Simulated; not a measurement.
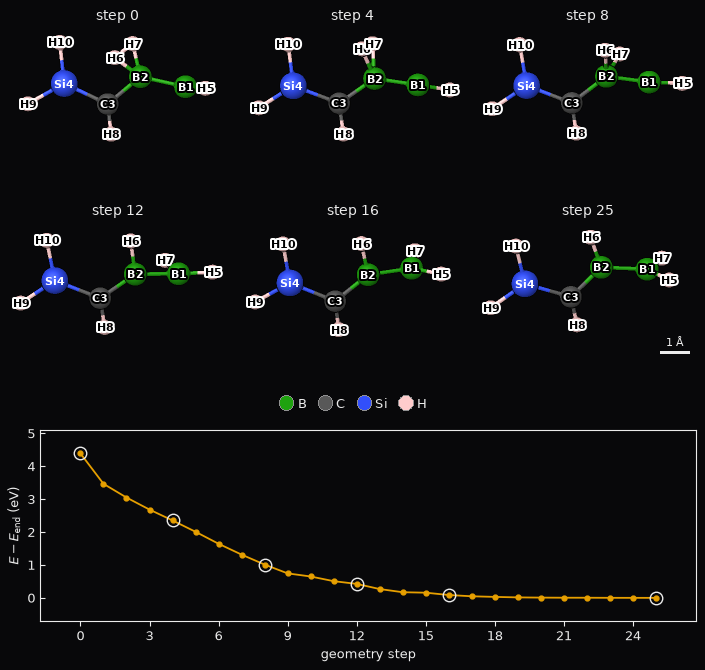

Frames of a relaxation of CH6B2Si, marked on the history of the run. The picture is a ball-and-stick view, seen at a tilt.



The calculation used RKS PBE-D4/def2-SVP.

Input file:
```yaml
crystal:
  periodic: [false, false, false]
  atoms:
    - {symbol: B, position_ang: [-1.308449, 1.532300, -0.908264]}
    - {symbol: B, position_ang: [-0.479236, 0.474503, 0.046867]}
    - {symbol: C, position_ang: [0.595398, -0.514220, -0.373946]}
    - {symbol: Si, position_ang: [1.243960, -1.464572, 0.894600]}
    - {symbol: H, position_ang: [-2.356798, 1.247991, -1.423411]}
    - {symbol: H, position_ang: [-0.054856, 0.133744, 1.059924]}
    - {symbol: H, position_ang: [-0.773021, 0.499701, 1.224152]}
    - {symbol: H, position_ang: [0.940469, -0.626226, -1.397462]}
    - {symbol: H, position_ang: [2.299572, -2.500015, 0.751382]}
    - {symbol: H, position_ang: [0.770548, -1.307652, 2.284666]}
basis:
  gaussian: {orbitals: def2-SVP}
hamiltonian: {xc: pbe, dispersion: d4}
relax: {f_tol: 0.03, max_steps: 250}
```

Run as
```bash
dft run in.yaml --threads 2 --pin off --events-out ev --progress --plain --max-ram 4352MiB
```

Q: What happens along the run?

A: After 25 geometry steps the energy has fallen by 4.392 eV. The largest force component goes from 5.1 to 0.019 eV/Å. The atom that moves furthest after the best rigid fit is H7 (2.62 Å). By element the largest moves are H 2.62 Å, B 0.68 Å, Si 0.43 Å, C 0.33 Å. Among the contacts that change: H6–H7 0.823 → 3.180 Å, B2–H7 1.214 → 2.531 Å, B1–H7 2.429 → 1.223 Å, Si4–H6 2.066 → 2.899 Å. New bonds form, among them: B1–H7 (2.43 → 1.22 Å). Bonds break, among them: H6–H7 (0.82 → 3.18 Å). Bond angles that change, for instance: C3–B2–H6 77.9° → 116.9°, B1–B2–H6 152.4° → 113.4°. From step 0 to 4: H6 moves most (0.67 Å), energy −2.038 eV. From step 4 to 8: H7 moves most (0.73 Å), energy −1.342 eV. From step 8 to 12: H7 moves most (0.72 Å), energy −0.588 eV. From step 12 to 16: H7 moves most (0.65 Å), energy −0.338 eV. From step 16 to 25: H7 moves most (0.45 Å), energy −0.087 eV.

Run time: a run of the calculation behind this (10 atoms in its input) needed 67 s of wall time on 2 threads of Intel Xeon Platinum 8259CL. The host was shared, and the program was a development build.
